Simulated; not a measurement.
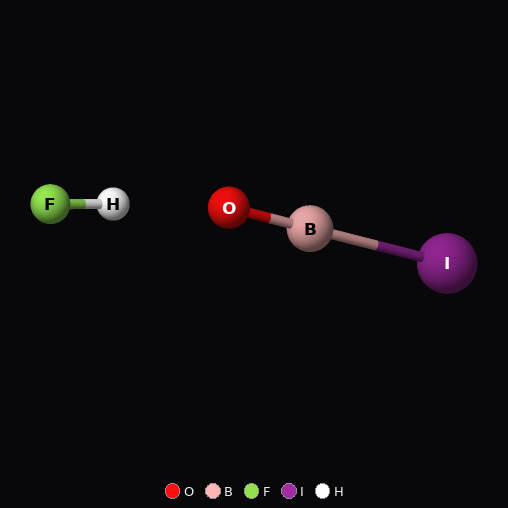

The picture comes from a calculation with the program.

Rendered structure (ball-and-stick style). Every bond is drawn as one stick, whatever its order.

Count the atoms of each element.

Answer. BFHIO, 5 atoms: 1 boron, 1 fluorine, 1 hydrogen, 1 iodine and 1 oxygen. Judged by distances it falls into 2 fragments: BIO, HF.

How many bonds of each kind are drawn?

Answer. 1 B–O, 1 F–H, 1 B–I. Sticks follow a distance rule.

Run time: the PBE0-D4/def2-TZVP run behind this (5 atoms in its input) took 39 s (wall time) on 2 threads of Arm Neoverse V1. The host was shared, and the program was a development build.
